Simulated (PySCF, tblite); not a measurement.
**C4H8BNO: geometry, infrared bands and NMR shifts**

What infrared bands and NMR shifts should C4H8BNO (`CB(C)/N=C\C=O`) show?

The runs use tblite 0.8.0 and PySCF 2.14.0, with density-fitted response routines of our own; the level of theory stands in each step. All values are computed, except where a source is named. Atoms are numbered from 0 throughout.

### 1 Starting geometry

15 atoms, charge 0, multiplicity 1; geometry from: force field or distance geometry start.

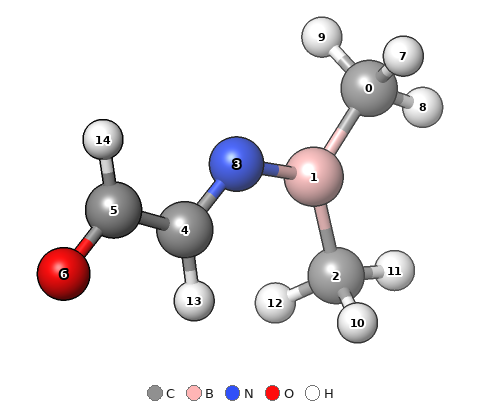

As it starts; carbon grey, boron pink, nitrogen blue, oxygen red, hydrogen white, atoms numbered.

### 2 Relaxing the molecule with GFN2-xTB

Job settings and geometry (Å):

```
{"job": {"kind": "relax", "xc": "GFN2-xTB", "basis": "xTB"}, "charge": 0, "multiplicity": 1}
C     -1.974900     0.704200     0.944400
B     -0.795000     0.049700     0.117600
C     -1.088700    -1.055300    -0.988800
N      0.641700     0.491000     0.431100
C      1.697000     0.019900    -0.146800
C      3.015100     0.515100     0.225500
O      4.050200     0.075100    -0.347700
H     -1.970000     1.809000     0.786000
H     -2.956400     0.295000     0.618300
H     -1.851900     0.496700     2.030700
H     -0.724700    -0.696800    -1.974900
H     -2.193000    -1.238000    -1.070100
H     -0.598200    -2.002000    -0.716700
H      1.626900    -0.728800    -0.936000
H      3.117400     1.273100     1.005600
```

On the command line:

```sh
$ OMP_NUM_THREADS=1 python probes_run.py task.json out
```

The driver reads the jobs from task.json and runs them one after another.

Log:

```text
step      E/eV     max force
  0    -565.58307    4.102
  1    -565.70948    4.548
  2    -565.84622    0.643
  3    -565.86978    0.598
  4    -565.88854    0.292
  5    -565.89250    0.217
  6    -565.89806    0.178
  7    -565.90240    0.226
  8    -565.90685    0.182
  9    -565.90941    0.129
 10    -565.91139    0.146
 11    -565.91358    0.159
 12    -565.91640    0.149
 13    -565.91957    0.153
 14    -565.92288    0.159
 15    -565.92581    0.173
 16    -565.92789    0.108
 17    -565.92916    0.090
 18    -565.92997    0.086
 19    -565.93062    0.107
 20    -565.93126    0.086
 21    -565.93191    0.069
 22    -565.93255    0.086
 23    -565.93318    0.072
 24    -565.93379    0.070
 25    -565.93431    0.069
 26    -565.93467    0.057
 27    -565.93490    0.036
 28    -565.93511    0.044
 29    -565.93537    0.064
 30    -565.93573    0.074
 31    -565.93626    0.081
 32    -565.93700    0.075
 33    -565.93812    0.098
 34    -565.93992    0.135
 35    -565.94315    0.184
 36    -565.94726    0.377
 37    -565.95336    0.267
 38    -565.97144    0.650
 39    -566.00473    1.074
 40    -566.04106    0.952
 41    -566.07455    1.450
 42    -566.13943    1.024
 43    -566.17904    0.878
 44    -566.24026    0.987
 45    -566.26852    1.041
 46    -566.31644    0.681
 47    -566.34723    0.505
 48    -566.37644    0.767
 49    -566.40905    0.633
 50    -566.45263    0.710
 51    -566.49229    1.105
 52    -566.51978    0.575
 53    -566.55224    0.324
 54    -566.57865    0.267
 55    -566.59223    0.463
 56    -566.60623    0.369
 57    -566.63084    0.394
 58    -566.65460    0.359
 59    -566.67018    0.521
 60    -566.68496    0.346
 61    -566.70084    0.281
 62    -566.71778    0.326
 63    -566.73071    0.371
 64    -566.74564    0.345
 65    -566.76069    0.366
 66    -566.78361    0.401
 67    -566.80232    0.375
 68    -566.81252    0.189
 69    -566.81809    0.202
 70    -566.82359    0.202
 71    -566.83111    0.246
 72    -566.83808    0.283
 73    -566.84469    0.236
 74    -566.85059    0.207
 75    -566.85749    0.177
 76    -566.86501    0.206
 77    -566.87045    0.187
 78    -566.87344    0.176
 79    -566.87613    0.161
 80    -566.87895    0.131
 81    -566.88222    0.144
 82    -566.88633    0.186
 83    -566.88907    0.119
 84    -566.89038    0.141
 85    -566.89104    0.049
 86    -566.89165    0.050
 87    -566.89198    0.036
 88    -566.89212    0.030
 89    -566.89225    0.022
 90    -566.89238    0.027
 91    -566.89249    0.029
 92    -566.89261    0.028
 93    -566.89272    0.026
 94    -566.89285    0.026
 95    -566.89302    0.032
 96    -566.89326    0.043
 97    -566.89359    0.045
 98    -566.89400    0.057
 99    -566.89442    0.054
100    -566.89477    0.036
101    -566.89506    0.036
102    -566.89532    0.042
103    -566.89558    0.040
104    -566.89581    0.034
105    -566.89598    0.027
106    -566.89612    0.025
107    -566.89626    0.031
108    -566.89643    0.041
109    -566.89662    0.041
110    -566.89681    0.027
111    -566.89696    0.025
112    -566.89706    0.026
113    -566.89715    0.030
114    -566.89727    0.029
115    -566.89739    0.026
116    -566.89748    0.022
117    -566.89755    0.025
118    -566.89761    0.023
119    -566.89772    0.025
120    -566.89788    0.034
121    -566.89810    0.042
122    -566.89837    0.050
123    -566.89872    0.061
124    -566.89925    0.067
125    -566.90016    0.069
126    -566.90144    0.077
127    -566.90131    0.142
128    -566.89933    0.279
129    -566.90286    0.116
130    -566.90359    0.050
131    -566.90388    0.021
132    -566.90402    0.048
133    -566.90408    0.029
134    -566.90416    0.017
135    -566.90430    0.016
136    -566.90448    0.025
137    -566.90460    0.041
138    -566.90470    0.025
139    -566.90477    0.024
140    -566.90480    0.015
141    -566.90485    0.012
142    -566.90488    0.008
```

Along the way: (not every step is listed)

```csv
step,energy from step 0 (eV),largest force (eV/Å)
0,0.0000,4.1016
1,-0.1264,4.5478
2,-0.2631,0.6431
3,-0.2867,0.5975
4,-0.3055,0.2921
5,-0.3094,0.2170
6,-0.3150,0.1779
7,-0.3193,0.2262
8,-0.3238,0.1820
20,-0.3482,0.0857
32,-0.3539,0.0746
44,-0.6572,0.9866
56,-1.0232,0.3686
68,-1.2294,0.1889
80,-1.2959,0.1308
92,-1.3095,0.0284
104,-1.3127,0.0338
116,-1.3144,0.0217
128,-1.3163,0.2789
137,-1.3215,0.0407
138,-1.3216,0.0251
139,-1.3217,0.0242
140,-1.3217,0.0150
141,-1.3218,0.0122
142,-1.3218,0.0079
```

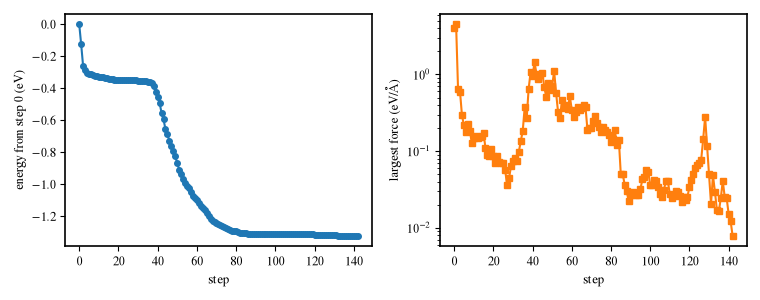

Energy and force, step by step.

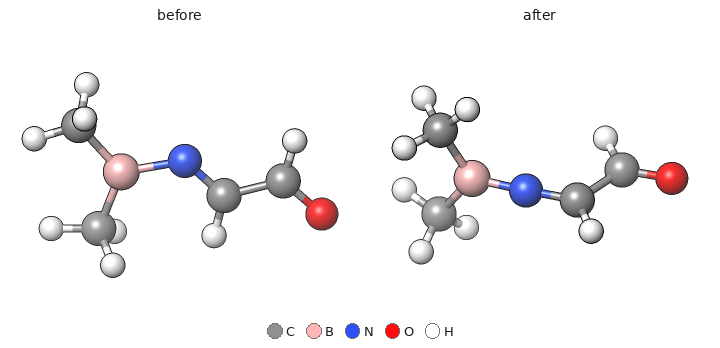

Before and after, at one scale.

Distances of close pairs at the start and the end, largest changes first:

```csv
bond,before (Å),after (Å),change (Å)
B1–N3,1.535,1.335,-0.200
C5–O6,1.262,1.203,-0.059
N3–C4,1.292,1.250,-0.042
C2–H11,1.122,1.086,-0.037
C0–H7,1.116,1.087,-0.029
C0–H9,1.113,1.086,-0.027
C0–H8,1.112,1.087,-0.025
C2–H10,1.111,1.086,-0.024
```

The final coordinates are the input of the step that follows.

### 3 Vibrational analysis with GFN2-xTB

Job settings and geometry (Å):

```
{"job": {"kind": "ir", "xc": "GFN2-xTB", "basis": "xTB"}, "charge": 0, "multiplicity": 1}
C     -1.628510     0.470042     1.128636
B     -0.694972    -0.172501     0.004257
C     -1.329266    -0.702773    -1.363118
N      0.615638    -0.305466     0.220447
C      1.852243    -0.372050     0.390612
C      2.757518     0.721467    -0.012832
O      3.954643     0.692552     0.105583
H     -2.153308     1.335343     0.731578
H     -2.382892    -0.247231     1.441764
H     -1.076690     0.783930     2.009576
H     -0.643461    -0.609417    -2.200272
H     -2.243885    -0.172183    -1.609569
H     -1.578183    -1.757051    -1.264506
H      2.318119    -1.248014     0.843732
H      2.228592     1.591342    -0.447799
```

Log:

```text
mode    cm-1     km/mol
  1       8.4      0.15
  2      60.4      1.71
  3      66.5      0.14
  4      79.9      0.73
  5     145.9     14.66
  6     190.9      0.02
  7     242.9      0.36
  8     322.1      0.59
  9     361.2     37.67
 10     468.4      9.67
 11     503.7      1.16
 12     710.6      6.26
 13     756.3      3.43
 14     842.1      2.13
 15     854.5      0.78
 16     895.4     47.31
 17     908.9     68.63
 18     922.2      2.56
 19    1050.8     94.00
 20    1078.6     62.32
 21    1213.8     19.55
 22    1316.6     19.85
 23    1362.7      2.76
 24    1369.2      6.99
 25    1395.4     45.77
 26    1487.2      2.07
 27    1490.2      0.95
 28    1493.4      1.00
 29    1496.1      3.41
 30    1738.3    595.61
 31    1885.2     19.20
 32    2776.0     89.63
 33    2942.7     39.85
 34    3027.0     14.15
 35    3032.1     44.24
 36    3038.8     18.34
 37    3047.1     28.20
 38    3051.0     23.14
 39    3053.3     43.97
```

Which atoms move in the most intense modes:

```csv
cm⁻¹,km/mol,atoms
895,47.3,"H11 20 %, H7 16 %, H9 11 %"
909,68.6,"H10 18 %, H8 18 %, B1 13 %, H12 11 %"
1051,94.0,"C4 43 %, C5 42 %"
1079,62.3,"B1 67 %, C0 11 %, C2 11 %"
1395,45.8,"B1 24 %, C4 23 %, H14 21 %, H13 13 %"
1738,595.6,"C5 56 %, O6 37 %"
2776,89.6,H14 94 %
3032,44.2,"H7 54 %, H8 31 %"
```

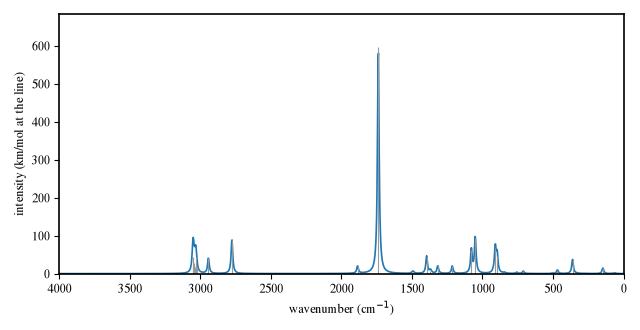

The infrared spectrum from these modes, unscaled. Lines are broadened to a width of 14 cm⁻¹ (Lorentzian).

### 4 Shielding tensors: PBE0/pcSseg-1

The job, as its differences from that of step 3:

```diff
@@ -1,2 +1,2 @@
-{"job": {"kind": "ir", "xc": "GFN2-xTB", "basis": "xTB"}, "charge": 0, "multiplicity": 1}
+{"job": {"kind": "nmr", "xc": "PBE0", "basis": "pcSseg-1"}, "charge": 0, "multiplicity": 1}
 C     -1.628510     0.470042     1.128636
```

With the program's defaults for keys left out, this is: GIAO PBE0/pcSseg-1 NMR shielding, non-relativistic, gas phase.

Log:

```text
coarse grid: 12544 points
cycle   1  E = -311.4674929755  dE =  9.367e-01  |g| = 8.548e-01  |ddm| = 3.332e+00
cycle   2  E = -311.0233768675  dE =  4.441e-01  |g| = 1.720e+00  |ddm| = 2.329e+00
cycle   3  E = -311.6208128406  dE = -5.974e-01  |g| = 1.739e-01  |ddm| = 1.761e+00
cycle   4  E = -311.6264480043  dE = -5.635e-03  |g| = 9.414e-02  |ddm| = 2.139e-01
cycle   5  E = -311.6280255593  dE = -1.578e-03  |g| = 4.006e-02  |ddm| = 9.688e-02
cycle   6  E = -311.6283779184  dE = -3.524e-04  |g| = 6.753e-03  |ddm| = 2.890e-02
cycle   7  E = -311.6283871853  dE = -9.267e-06  |g| = 2.585e-03  |ddm| = 6.240e-03
final grid: 121216 points
cycle   8  E = -311.6766465741  dE = -7.093e-06  |g| = 1.490e-02  |ddm| = 2.467e-02
cycle   9  E = -311.6765303211  dE =  1.163e-04  |g| = 2.861e-02  |ddm| = 3.295e-02
cycle  10  E = -311.6766907605  dE = -1.604e-04  |g| = 3.229e-03  |ddm| = 2.390e-02
cycle  11  E = -311.6766930552  dE = -2.295e-06  |g| = 3.731e-04  |ddm| = 2.430e-03
cycle  12  E = -311.6766930847  dE = -2.949e-08  |g| = 1.337e-04  |ddm| = 3.705e-04
cycle  13  E = -311.6766930883  dE = -3.630e-09  |g| = 5.074e-05  |ddm| = 1.251e-04
cycle  14  E = -311.6766930889  dE = -5.720e-10  |g| = 1.427e-05  |ddm| = 4.339e-05
converged SCF energy = -311.6766930889

GIAO shielding tensors (ppm)
atom      isotropic    diamagn.    paramagn.     s11        s22        s33       span
  0 C      180.338     252.297     -71.959    173.545    177.650    189.820     16.274
  1 B       73.598     197.331    -123.733     43.633     56.183    120.978     77.344
  2 C      182.434     252.310     -69.876    176.139    179.757    191.405     15.266
  3 N     -147.346     324.522    -471.869   -326.022   -216.432    100.415    426.437
  4 C       44.224     254.328    -210.105    -27.468     44.848    115.291    142.759
  5 C      -13.442     252.640    -266.081   -100.043    -16.399     76.117    176.160
  6 O     -413.771     392.456    -806.227  -1127.512   -473.683    359.882   1487.393
  7 H       30.993      30.822       0.171     27.193     28.940     36.847      9.654
  8 H       30.954      30.099       0.855     27.194     28.928     36.740      9.546
  9 H       31.260      31.694      -0.434     27.098     29.024     37.657     10.559
 10 H       31.201      31.691      -0.490     27.091     28.989     37.522     10.431
 11 H       31.221      30.775       0.446     26.999     29.868     36.795      9.796
 12 H       30.948      30.168       0.780     27.636     27.963     37.244      9.608
 13 H       24.409      30.223      -5.815     22.408     23.341     27.477      5.069
 14 H       22.188      29.642      -7.454     20.960     21.766     23.838      2.878
```

It took 17 s on 1 thread of Arm Neoverse V2, shared host; peak memory 0.72 GiB.

Shifts follow as δ = σ(reference) − σ, with reference shieldings (ppm) from runs at the same level and on the same kind of geometry: ¹H TMS 31.72, ¹³C TMS 186.9, ¹⁵N NH3 267.7, ¹⁷O H2O 336.1, ¹¹B BF3·OEt2 100.1. The references are single molecules in the gas phase, so shifts against H2O, NH3, PH3, H3PO4 or CFCl3 are not on the usual liquid scales and can be off by tens of ppm. Atoms listed in one row are averaged.

```csv
atoms,environment,σ (ppm),δ (ppm),δ scaled to CDCl3
C5,aldehyde carbonyl carbon,-13.4,200.4,193.6
C4,C=N carbon,44.2,142.7,137.4
"C0, C2",methyl carbon bonded to B,181.4,5.5,3.5
H14,hydrogen on an aldehyde carbonyl carbon,22.19,9.53,9.09
H13,hydrogen on a C=N carbon,24.41,7.31,7.00
"H7, H8, H9, H10, H11, H12",hydrogen on a methyl carbon bonded to B,31.10,0.62,0.69
B1,"boron bonded to 2 C, N",73.6,26.5,–
N3,imine nitrogen,-147.3,415.1,–
O6,aldehyde oxygen,-413.8,749.8,–
```

The scaled column applies a straight-line fit of computed shieldings to shifts measured in CDCl3 (root-mean-square error 0.16 ppm for H, 1.9 ppm for C).

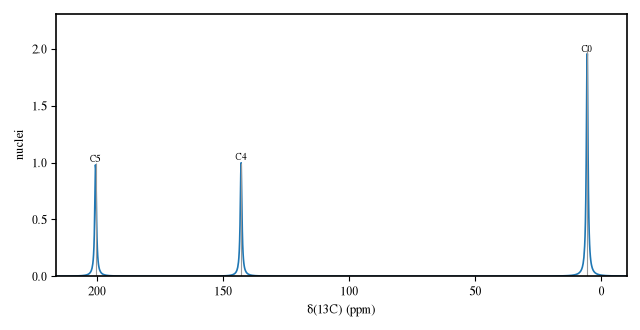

¹³C lines at the computed shifts, without couplings. Lines are broadened to a width of 0.78 ppm (Lorentzian).

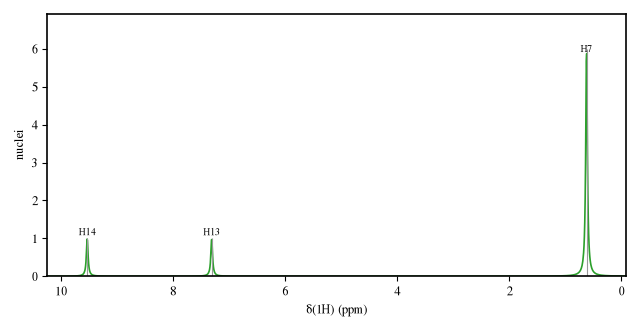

¹H lines at the computed shifts, without couplings. Lines are broadened to a width of 0.04 ppm (Lorentzian).

Charges from the same density, by scheme (e):

```csv
atoms,Mulliken,IAO,Hirshfeld,ESP fit
"C0, C2",-0.49,-0.56,-0.19,-0.74
B1,0.37,0.25,0.17,0.67
N3,-0.36,-0.16,-0.11,-0.41
C4,0.11,-0.02,0.05,0.10
C5,0.24,0.24,0.12,0.45
O6,-0.33,-0.36,-0.21,-0.44
```

IAO charges:

C0 -0.56; B1 0.25; C2 -0.56; N3 -0.16; C4 -0.02; C5 0.24; O6 -0.36; H7 0.16; H8 0.16; H9 0.15; H10 0.15; H11 0.15; H12 0.16; H13 0.15; H14 0.11

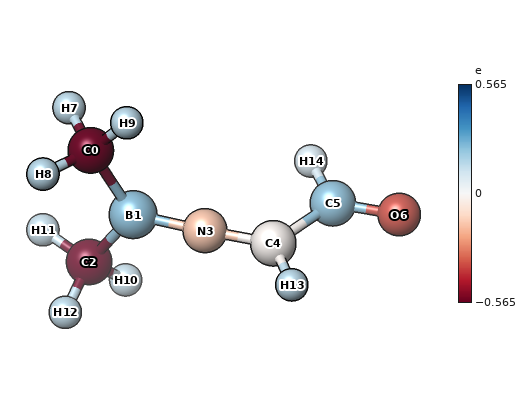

IAO charges, as colours on the atoms.

Mayer bond orders: C0–B1 0.99, B1–C2 0.98, B1–N3 1.36, N3–C4 1.71, C4–C5 0.98, C5–O6 1.99.

### 5 Outcome

| quantity | value |
| --- | --- |
| strongest single infrared mode (GFN2-xTB) | 1738 cm⁻¹, 596 km/mol |
| zero-point energy (GFN2-xTB) | 72.5 kcal/mol |
| ¹³C shifts against TMS (PBE0/pcSseg-1, means over atoms taken as alike) | 200.4, 142.7, 5.5 ppm |
| ¹H shifts against TMS (PBE0/pcSseg-1, means over atoms taken as alike) | 9.53, 7.31, 0.62 ppm |
| ¹¹B shifts against BF3·OEt2 (PBE0/pcSseg-1) | 26.5 ppm |
| ¹⁵N shifts against NH3 (PBE0/pcSseg-1) | 415.1 ppm |
| ¹⁷O shifts against H2O (PBE0/pcSseg-1) | 749.8 ppm |

What this shows: Over 142 steps the energy fell by 1.322 eV; of the close pairs, B1–N3 changed most, 1.535 to 1.335 Å. All 39 modes are real, so the xTB geometry is a minimum. The strongest single mode, at 1738 cm⁻¹, moves mainly C5 and O6. GFN2-xTB is a fitted tight-binding method: band positions and strengths are rough. Its intensities can rank the bands wrongly. The most deshielded carbon is C5 (aldehyde carbonyl carbon), at 200.4 ppm: low-lying n→π* states of the double bond to the heteroatom give a large paramagnetic term (-266 ppm). The most deshielded hydrogen is H14 (hydrogen on an aldehyde carbonyl carbon), at 9.53 ppm: the formyl region, downfield of aromatic protons. At PBE0/pcSseg-1: The largest span, 1487 ppm, is at O6, where the paramagnetic term is -806 ppm.
